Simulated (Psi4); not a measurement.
## Run report: BH3, single-point calculation

System: BH3, SMILES B.
Method: r2SCAN/def2-SVP, RKS, dispersion D4 (Psi4 1.11).

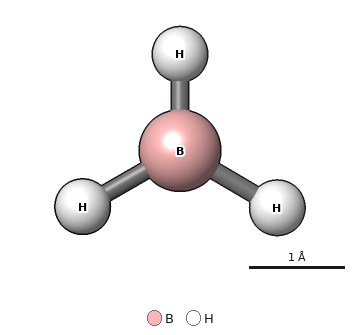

Fig. 1: The structure as given in the input (ball-and-stick view, seen on its broad side). Bond lengths as drawn: B–H 1.01 to 1.19 Å.

The input (calc.dat):
```
memory 1600 MB

molecule mol {
  0 1
  B     -0.029608    -0.188575     0.002114
  H      0.938692     0.208225     0.576014
  H     -0.276200    -1.171800     0.043000
  H     -0.707908     0.571425    -0.619686
  symmetry c1
}

set {
  basis def2-SVP
}

energy("r2scan-d4")
```

Machine: 1 thread of Intel Xeon @ 2.50GHz (Skylake/Cascade Lake), 96 GiB of memory available, shared host.

Command:
```bash
psi4 calc.dat calc.out -n 1
```

Log:
```
Psi4 1.11 release

   => Loading Basis Set <=

    Name: DEF2-SVP
    Role: ORBITAL
    Keyword: BASIS

   => R2SCAN-D4(BJ,EEQ)ATM: Empirical Dispersion <=

        a1 =       0.515592
        a2 =       5.773429
       alp =      16.000000
        s6 =       1.000000
        s8 =       0.601875
        s9 =       1.000000
        ga =       3.000000
        gc =       2.000000
        wf =       6.000000

         ---------------------------------------------------------
                                   SCF
                              RKS Reference
                        1 Threads,   1525 MiB Core
         ---------------------------------------------------------

  ==> Geometry <==

    Molecular point group: c1
    Full point group: C1

    Geometry (in Angstrom), charge = 0, multiplicity = 1:

       Center              X                  Y                   Z               Mass
    ------------   -----------------  -----------------  -----------------  -----------------
         B           -0.003117533915    -0.012466041959     0.000503740851    11.009305360000
         H            0.965182466085     0.384333958041     0.574403740851     1.007825032230
         H           -0.249709533915    -0.995691041959     0.041389740851     1.007825032230
         H           -0.681417533915     0.747533958041    -0.621296259149     1.007825032230

  Running in c1 symmetry.

  Rotational constants: A =      9.61750  B =      7.82921  C =      4.31585 [cm^-1]
  Rotational constants: A = 288325.42746  B = 234713.94059  C = 129386.04976 [MHz]
  Nuclear repulsion =    7.850880404267621

  Charge       = 0
  Multiplicity = 1
  Electrons    = 8
  Nalpha       = 4
  Nbeta        = 4

  ==> Algorithm <==

  SCF Algorithm Type is DF.
  DIIS enabled.
  MOM disabled.
  Fractional occupation disabled.
  Guess Type is SAD.
  Energy threshold   = 1.00e-06
  Density threshold  = 1.00e-06
  Integral threshold = 1.00e-12

  ==> Primary Basis <==

  Basis Set: DEF2-SVP
    Blend: DEF2-SVP
    Number of shells: 15
    Number of basis functions: 29
    Number of Cartesian functions: 30
    Spherical Harmonics?: true
    Max angular momentum: 2

  ==> DFT Potential <==

   => LibXC <=

    Version 7.1.2

   => Composite Functional: R2SCAN-D4BJEEQATM <=

    r2SCAN Meta-GGA XC Functional  (0.1021/acs.jpclett.0c02405)

    Deriv               =              1
    GGA                 =           TRUE
    Meta                =           TRUE

    Exchange Hybrid     =          FALSE
    MP2 Hybrid          =          FALSE

   => Exchange Functionals <=

    1.0000   XC_MGGA_X_R2SCAN

   => Correlation Functionals <=

    1.0000   XC_MGGA_C_R2SCAN

   => LibXC Density Thresholds  <==

    XC_MGGA_C_R2SCAN:  1.00E-15
    XC_MGGA_X_R2SCAN:  1.00E-11

   => Molecular Quadrature <=

    Radial Scheme          =       TREUTLER
    Pruning Scheme         =           NONE
    Nuclear Scheme         =       TREUTLER

    Blocking Scheme        =         OCTREE
    BS radius alpha        =              1
    Pruning alpha          =              1
    Radial Points          =             75
    Spherical Points       =            302
    Total Points           =          87683
    Total Blocks           =            710
    Max Points             =            255
    Max Functions          =             29
    Weights Tolerance      =       1.00E-15

   => Loading Basis Set <=

    Name: (DEF2-SVP AUX)
    Role: JKFIT
    Keyword: DF_BASIS_SCF

  ==> Integral Setup <==

  DFHelper Memory: AOs need 0.001 GiB; user supplied 0.934 GiB.
  SCF_SUBTYPE=INCORE selected. In-core MEM_DF algorithm will be used.
  Using in-core AOs.

  ==> MemDFJK: Density-Fitted J/K Matrices <==

    J tasked:                   Yes
    K tasked:                    No
    wK tasked:                   No
    Memory [MiB]:               956
    Algorithm:                 Core
    Schwarz Cutoff:           1E-12
    Mask sparsity (%):       0.0000
    Fitting Condition:        1E-10

   => Auxiliary Basis Set <=

  Basis Set: (DEF2-SVP AUX)
    Blend: DEF2-UNIVERSAL-JKFIT
    Number of shells: 43
    Number of basis functions: 129
    Number of Cartesian functions: 149
    Spherical Harmonics?: true
    Max angular momentum: 4

  Cached 100.0% of DFT collocation blocks in 0.184 [GiB].

  Minimum eigenvalue in the overlap matrix is 1.3920304184E-02.
  Reciprocal condition number of the overlap matrix is 3.1993306998E-03.
    Using symmetric orthogonalization.

  ==> Pre-Iterations <==

  SCF Guess: Superposition of Atomic Densities via on-the-fly atomic UHF (no occupation information).

   -------------------------
    Irrep   Nso     Nmo
   -------------------------
     A         29      29
   -------------------------
    Total      29      29
   -------------------------

  ==> Iterations <==

                           Total Energy        Delta E     RMS |[F,P]|

   @DF-RKS iter SAD:   -26.08092503124793   -2.60809e+01   0.00000e+00
   @DF-RKS iter   1:   -26.48083743219184   -3.99912e-01   8.03260e-03 ADIIS/DIIS
   @DF-RKS iter   2:   -26.51197882007249   -3.11414e-02   5.48427e-03 ADIIS/DIIS
   @DF-RKS iter   3:   -26.53177829071051   -1.97995e-02   2.49972e-04 ADIIS/DIIS
   @DF-RKS iter   4:   -26.53182255342402   -4.42627e-05   2.63403e-05 DIIS
   @DF-RKS iter   5:   -26.53182295623692   -4.02813e-07   6.45081e-06 DIIS
   @DF-RKS iter   6:   -26.53182298410762   -2.78707e-08   6.73041e-07 DIIS
  Energy and wave function converged.

  ==> Post-Iterations <==

   Electrons on quadrature grid:
      Ntotal   =    7.9999990745 ; deviation = -9.255e-07

    Orbital Energies [Eh]
    ---------------------

    Doubly Occupied:

       1A     -6.644460     2A     -0.490061     3A     -0.335561
       4A     -0.318069

    Virtual:

       5A     -0.088567     6A      0.154449     7A      0.155678
       8A      0.196824     9A      0.216949    10A      0.276246
      11A      0.276687    12A      0.351157    13A      0.676295
      14A      0.687279    15A      0.778273    16A      0.911349
      17A      0.916982    18A      1.318980    19A      1.321176
      20A      1.443655    21A      1.453012    22A      1.697068
      23A      1.875050    24A      1.982634    25A      2.160649
      26A      2.252664    27A      2.558535    28A      2.721580
      29A      3.008894

    Final Occupation by Irrep:
              A
    DOCC [     4 ]
    NA   [     4 ]
    NB   [     4 ]

  @DF-RKS Final Energy:   -26.53182298410762

   => Energetics <=

    Nuclear Repulsion Energy =              7.8508804042676212
    One-Electron Energy =                 -49.7821738516092509
    Two-Electron Energy =                  20.5543269808972440
    DFT Exchange-Correlation Energy =      -5.1547143298915730
    Empirical Dispersion Energy =          -0.0001421877716623
    VV10 Nonlocal Energy =                  0.0000000000000000
    Total Energy =                        -26.5318229841076203

Computation Completed

Properties will be evaluated at   0.000000,   0.000000,   0.000000 [a0]

Properties computed using the SCF density matrix

 Multipole Moments:

 ------------------------------------------------------------------------------------
     Multipole            Electronic (a.u.)      Nuclear  (a.u.)        Total (a.u.)
 ------------------------------------------------------------------------------------

 L = 1.  Multiply by 2.5417464519 to convert [e a0] to [Debye]
 Dipole X            :         -0.0542259            0.0348989           -0.0193270
 Dipole Y            :         -0.2167427            0.1395500           -0.0771927
 Dipole Z            :          0.0087778           -0.0056391            0.0031387
 Magnitude           :                                                    0.0796373

 ------------------------------------------------------------------------------------

	total time  =          5 seconds =       0.08 minutes

    Psi4 run time: 0:00:04.94
```

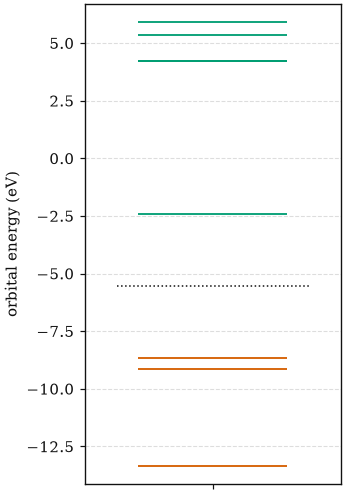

Fig. 2: Orbital energies near the frontier; the dotted line parts filled from empty levels, and levels within 0.02 eV of each other stand side by side. Highest filled −8.66 eV, lowest empty −2.41 eV, 6.25 eV apart.

Summary:

```csv
quantity,value
outcome,converged
total energy,−26.531823 hartree
dispersion energy,−0.000142 hartree
basis functions,29
HOMO,−8.66 eV
LUMO,−2.41 eV
dipole moment,0.20 D
wall time,6.6 s
peak memory,0.4 GiB
```
